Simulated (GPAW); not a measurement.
# Full monolayers on Ru(0001): dipole and work function

One adsorbate to each surface atom of Ru(0001). How do the overlayers move the work function, and does the slab's dipole account for it?

**Method.** GPAW 26.7.0, plane waves with PAW setups, PBE; 4 layers of Ru at the tabulated lattice constant, the lower ones held, adsorbate and upper ones relaxed in a 1×1 cell of 6.313 Å², a dipole layer in the vacuum. The dipole counts positive along the outward normal of the covered face; e/ε0 = 180.95 V Å.

What came out, but for one run:

```
adsorbate  height (Å)  dipole (e Å)  bare face (eV)  covered face (eV)
       CO        1.57       −0.0835            5.02               7.39
        N        1.21       −0.0744            5.04               7.16
        C        1.15       −0.0228            5.02               5.67
       Cl        2.03        0.0064            5.01               4.82
        S        1.75        0.0233            5.10               4.43
       Si        2.43        0.0233            5.02               4.35
        B        1.28        0.0353            5.05               4.04
       Li        2.19        0.0470            5.06                  ?
```

**Question.** What is the work function of the face covered with Li?

**Working.** A layer of dipoles p on area A makes a potential step of −e p/(ε0 A), so the covered face lies below the bare one by 180.95 × 0.0470 / 6.313 = 1.35 eV, which gives 5.06 − 1.35 = 3.71 eV; the run gives 3.72 eV. Over the whole set the covered face runs from 7.39 eV (CO) to 3.72 eV (Li), while the bare lower face stays between 5.01 and 5.10 eV. Among the 7 single atoms the step follows the electronegativity loosely (r = 0.69); CO stands apart, since a molecule brings its own dipole. The agreement is built in: with a dipole layer the step equals the dipole term up to numerical noise, so it checks the arithmetic, not the physics.

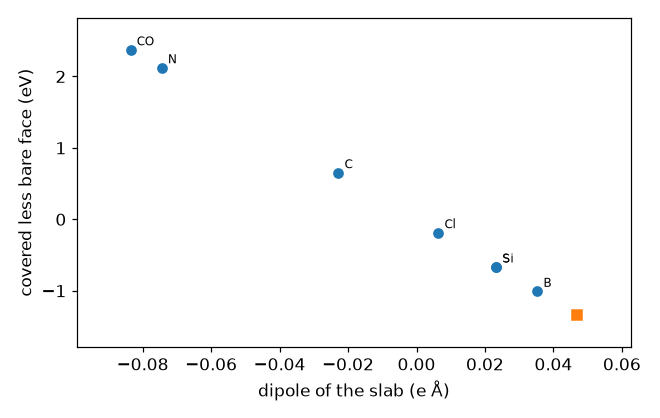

Step between the faces against the dipole; the square is the withheld run.

Caveats: One starting site was tried for each adsorbate, and a full monolayer is often more than a real surface holds. 4 layers are thin, so the bare face feels the overlayer. No run was spin-polarised, so magnetic states weren't tested.

Measured cost of this study's runs, whether or not they are used above (GPAW, PBE, k-mesh 13×13), on shared hosts:

| run | formula | atoms | cutoff | hardware | runs | wall time |
| --- | --- | --- | --- | --- | --- | --- |
| relaxation | Ru4S | 5 | 400 eV | 1 thread of Arm Neoverse V2 | 1 | 22 min |
| whole script | Ru4S | 5 | 400 eV | 1 thread of Arm Neoverse V2 | 1 | 1.9 min |
| relaxation | various | 5 to 6 | 400 eV to 500 eV | 1 thread of Arm Neoverse V1 | 5 | 19 to 85 min each |
| whole script | various | 5 to 6 | 400 eV to 500 eV | 1 thread of Arm Neoverse V1 | 5 | 2.7 to 7.3 min each |
| relaxation | BRu4 | 5 | 500 eV | 1 thread of AMD EPYC 7B13 (Zen 3) | 1 | 21 min |
| whole script | BRu4 | 5 | 500 eV | 1 thread of AMD EPYC 7B13 (Zen 3) | 1 | 1.9 min |
| relaxation | Ru4C | 5 | 500 eV | 1 thread of Intel Xeon Platinum 8581C at 2.10GHz (Emerald Rapids) | 1 | 82 min |
| whole script | Ru4C | 5 | 500 eV | 1 thread of Intel Xeon Platinum 8581C at 2.10GHz (Emerald Rapids) | 1 | 83 s |

[Logs are printed without paths, hosts, clocks, repeated set-up lines and the standing remarks that a program may print on its own settings, such as how far it seeks lower states.]
